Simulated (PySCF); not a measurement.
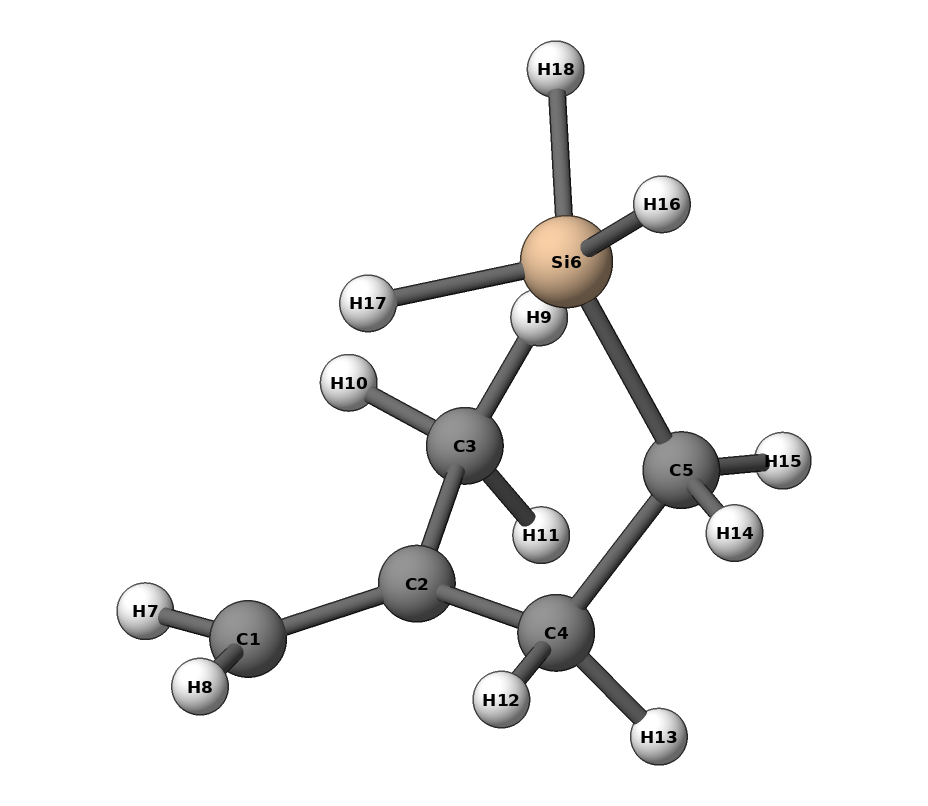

The questions are on isotropic NMR shieldings of the C atoms. Geometry: a frame of a GFN2-xTB molecular-dynamics simulation, not a minimum. Method: GIAO PBE0/pcSseg-1 NMR shielding, non-relativistic, gas phase (PySCF 2.14.0).

### Which C atom is the most shielded (lowest chemical shift)?

C5 (183.7 ppm).

### Which C atom is the least shielded (highest chemical shift)?

C2 (40.0 ppm).

### How wide is the range of C shifts?

143.7 ppm.

List the isotropic NMR shieldings of the C atoms.

| atom | σ (ppm) |
| --- | --- |
| C1 | 68.3 |
| C2 | 40.0 |
| C3 | 166.2 |
| C4 | 145.8 |
| C5 | 183.7 |

Cost: the PBE0/pcSseg-1 NMR shielding run behind this (18 atoms in its input) took 61 s of wall time on one thread (processor not recorded).
